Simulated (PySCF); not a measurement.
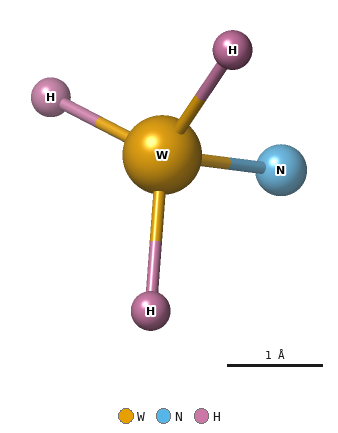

Figure 1. The structure as given in the input (ball-and-stick view, seen at a tilt). Sticks mark near contacts. Bond lengths as drawn: H–W 1.71 Å and N–W 1.65 Å.

Frequency calculation, with input and output: WNH$_{3}$

System: WNH$_{3}$.
Method: RKS-based PBE0, W def2-TZVP with ECP60, N def2-TZVP, H def2-TZVP; non-relativistic Hamiltonian with a scalar-relativistic core potential; density fitting (PySCF 2.14.0).

Input file:
```python
from pyscf import gto, scf, dft
mol = gto.M(atom='''
W     -0.000000     0.090773     0.064232
N      0.000000    -1.255002    -0.888057
H      1.470089    -0.200511     0.897874
H     -1.470089    -0.200511     0.897874
H     -0.000000     1.270281    -1.180648''',
    basis={'W': 'def2-TZVP', 'N': 'def2-TZVP', 'H': 'def2-TZVP'},
    ecp={'W': 'def2-TZVP'},
    charge=0, spin=0)
mf = dft.RKS(mol, xc='PBE0')
mf.grids.atom_grid = (75, 302)
aux = {'W': 'def2-universal-JKFIT', 'N': 'def2-universal-JKFIT', 'H': 'def2-universal-JKFIT'}
mf = mf.density_fit(auxbasis=aux)
mf.conv_tol = 1e-09
mf.diis_space = 10
mf.max_cycle = 60
mf.verbose = 4
mf.kernel()
```

The script is an equivalent of the set-up of the self-consistent field. The run itself was carried out by a driver, which started from the orbitals of the step before it where there was one and computed the further properties.

Launched with:
```bash
OMP_NUM_THREADS=2 python axn.py task.json out
```

Log:
```
init E= -123.529272718928
  HOMO = -0.326516550360248  LUMO = -0.105483230524093  gap/eV = 6.01462
cycle= 1 E= -123.529272718863  delta_E= 6.55e-11  |g|= 1.99e-05  |ddm|= 1.33e-05
  HOMO = -0.326522180126362  LUMO = -0.105482513197614  gap/eV = 6.01480
cycle= 2 E= -123.529272717827  delta_E= 1.04e-09  |g|= 7.32e-05  |ddm|= 4.27e-05
  HOMO = -0.326518738903646  LUMO = -0.105483901186449  gap/eV = 6.01466
cycle= 3 E= -123.529272718931  delta_E= -1.1e-09  |g|= 4.8e-06  |ddm|= 3.48e-05
  HOMO = -0.326518171813257  LUMO = -0.105483404069524  gap/eV = 6.01466
cycle= 4 E= -123.529272718945  delta_E= -1.38e-11  |g|= 1.01e-07  |ddm|= 4.17e-06
  HOMO = -0.326518174530873  LUMO = -0.10548340924635  gap/eV = 6.01466
Extra cycle  E= -123.529272718939  delta_E= 5.68e-12  |g|= 1.39e-07  |ddm|= 1.55e-07
converged SCF energy = -123.529272718939
```

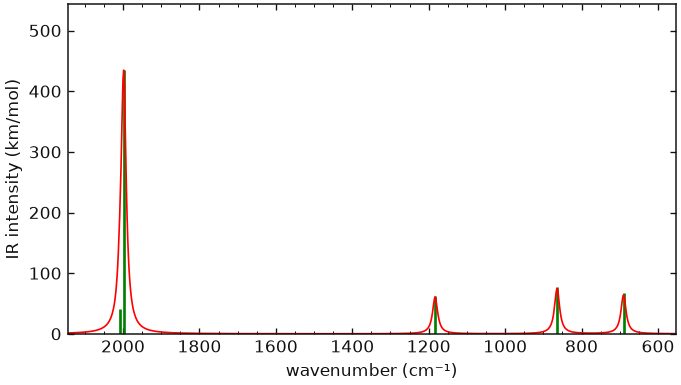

Figure 2. Harmonic infrared spectrum, unscaled: sticks (degenerate modes added up, dark ones marked on the axis) with a Lorentzian envelope of 16 cm⁻¹ full width, scaled to the tallest stick. 9 modes from 690 to 2008 cm⁻¹, none imaginary. The strongest line is at 1998 cm⁻¹ (435 km/mol). All modes, in cm⁻¹ (km/mol): 690 (10.8), 690 (10.8), 691 (45), 864 (39), 864 (39), 1183 (63), 1998 (217), 1998 (217), 2008 (42).

Results in brief:

```tsv
quantity	value
outcome	converged
total energy	−123.529273 hartree
HOMO	−8.89 eV
LUMO	−2.87 eV
zero-point energy	0.025029 hartree
dipole moment	3.35 D
wavenumbers, lowest and highest	690 and 2008 cm⁻¹
hardware	2 threads of AMD EPYC (Zen 5), 128 GiB of memory available, shared host
wall time	15 s (CPU time 31 s)
peak memory	1.2 GiB
```
